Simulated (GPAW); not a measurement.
## 2H-NbTe2 monolayer: dipole along the normal against field, fitted and tested on a withheld row

System: 2H-NbTe2 monolayer, 2 Te and 1 Nb in the cell. Cell as run: a = 3.681, b = 3.681, c = 17.683 Å, angles 90.0, 90.0, 120.0°, 3 atoms. From the study “Screening of a field by 2H-NbTe2 monolayer”.

Method: GPAW, PAW setups; layer in a repeated cell with vacuum, relaxation of atoms and in-plane cell; induced dipole against applied field (GPAW 26.7.0). Settings shared by all rows: cutoff 400 eV. The cell holds an odd number of electrons, so without spin polarisation it must come out metallic and without a moment, whatever its true state. The layer's cell and atoms come from the relaxation; spin-orbit coupling and temperature are left out.

Computed values, one withheld:

```tsv
field (V/Å)	dipole along the normal (e·Å)
-0.2	-0.0830
-0.1	-0.0415
-0.05	?
0	-0.0007
0.05	0.0208
0.1	0.0415
0.2	0.0830
0.3	0.1246
```

Q: Fit the rows given and predict the dipole along the normal at field = -0.05 V/Å.

**Law.** In a weak field the induced dipole is proportional to the field, so the points should lie on a straight line whose intercept is the permanent dipole. In symbols, p = c0 + c1 F, with dipole along the normal in e·Å.

**Fit.** Least squares on 7 rows: the means are 0.05 for F and 0.0206714 for the value; the sums about the means are Sxx = 0.175 and Sxy = 0.072685. So c1 = Sxy/Sxx = 0.415343 and c0 = 0.0206714 − c1 × 0.05 = -9.5714e-5.

```tsv
field (V/Å)	computed	fit	computed − fit
-0.2	-0.0830	-0.08316	0.00016
-0.1	-0.0415	-0.04163	0.00013
0	-0.0007	-0.00010	-0.00060
0.05	0.0208	0.02067	0.00013
0.1	0.0415	0.04144	0.00006
0.2	0.0830	0.08297	0.00003
0.3	0.1246	0.12451	0.00009
```

The slope, 0.415 e Å²/V, is the response of the cell; times 14.40 eV Å it is a polarisability volume α of 5.98 Å³. Over the cell's area of 11.74 Å², 4πα/A = 6.4 Å, which in a slab model is d (1 − 1/ε).

**Prediction.** At field = -0.05 V/Å the law predicts -0.02086 e·Å. The computed value is -0.0208 e·Å, within one unit of its last digit of the prediction. The row lies between fitted rows, so this is an interpolation. The miss is of the size of the rounding of the printed values.

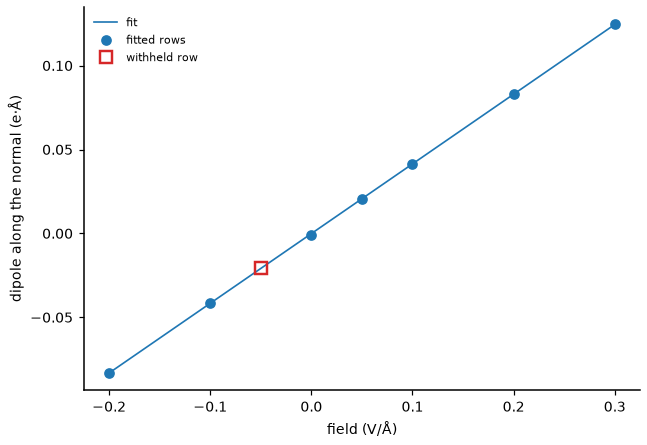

The rows, the fitted law and the withheld row.

Wall times in the study that this comes from, which may hold more runs than are used here (GPAW, whole script, PBE, NbTe2, 3 atoms, k-mesh 9×9, cutoff 400 eV): 8 runs, 17 to 60 s each, on 1 thread of Arm Neoverse V2, shared host.

[Logs are printed without paths, hosts, clocks, repeated set-up lines and the standing remarks that a program may print on its own settings, such as how far it seeks lower states.]

[Hosts, paths, dates, database ids (printed as entryN), source tags and the programs' standing remarks are cut or masked in the printed files.]
